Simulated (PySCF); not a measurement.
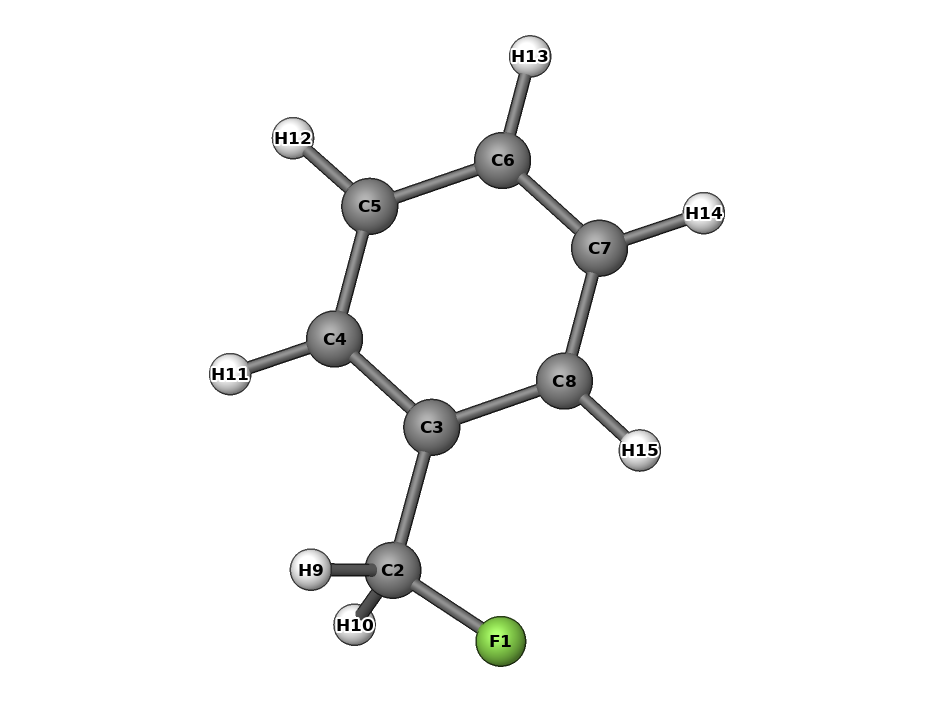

The questions are on Hirshfeld charges. The computed structure is the end point of a PBE0-D3(BJ)/def2-SVP optimisation. No frequency run is at hand to confirm it as a minimum. Properties computed with PBE0/pcSseg-1, gas phase (PySCF 2.14.0).

Q: Which atom carries the highest charge (most positive or least negative)?

A: H9, H10, H11, H12, H13, H14 (0.05 e).

Q: And the lowest?

A: F1 (−0.10 e).

List the Hirshfeld charges.

| atom | value (e) |
| --- | --- |
| F1 | −0.10 |
| C2 | 0.03 |
| C3 | −0.01 |
| C4 | −0.05 |
| C5 | −0.05 |
| C6 | −0.05 |
| C7 | −0.05 |
| C8 | −0.06 |
| H9 | 0.05 |
| H10 | 0.05 |
| H11 | 0.05 |
| H12 | 0.05 |
| H13 | 0.05 |
| H14 | 0.05 |
| H15 | 0.04 |

Time and hardware: the PBE0/pcSseg-1 NMR shielding run behind this (15 atoms in its input) took 20 s (wall time) on one thread (processor not recorded).
